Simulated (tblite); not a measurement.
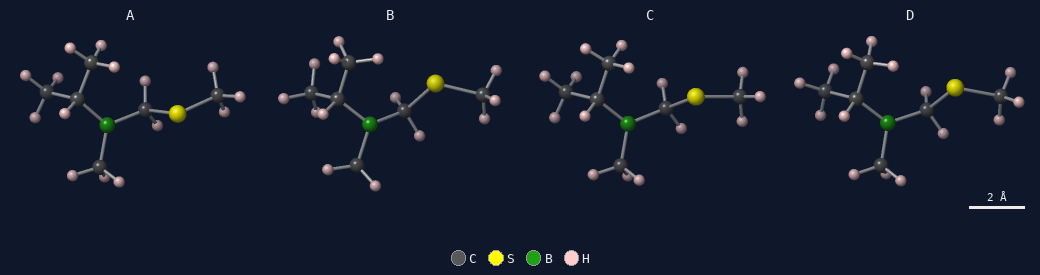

4 geometries from one relaxation of C6H15BS, in shuffled order. The picture is a ball-and-stick view, seen at a tilt.

Theory: GFN2-xTB geometry optimisation, gas phase (tblite). 

Put them in the order of the run, from the start to the converged end.

B, D, C, A. They are steps 0, 34, 52, 144, at +1.251 eV, +0.213 eV, +0.058 eV relative to the last. The energy falls by 1.251 eV in 144 geometry steps. The atom that moves furthest after the best rigid fit is the S atom (1.24 Å). By element the largest moves are S 1.24 Å, H 1.04 Å, B 0.28 Å, C 0.19 Å. Near-neighbour distances that change, for instance: C–S 1.793 → 1.843 Å, C–C 1.493 → 1.541 Å, B–C 1.613 → 1.573 Å, C–H 1.129 → 1.089 Å. Bond angles that change, for instance: C–S–C 113.8° → 98.4°, C–B–C 112.9° → 120.3°, S–C–H 113.3° → 105.8°. Among other motions, groups turn about C–S by about 55°, C–C by about 45°, C–C by about 45°.

Cost: the GFN2-xTB geometry optimisation behind this (23 atoms in its input) took 1 s of wall time on one thread of Arm Neoverse V2, with a peak memory of 0.18 GiB. The host was shared with other jobs, which can slow a run.
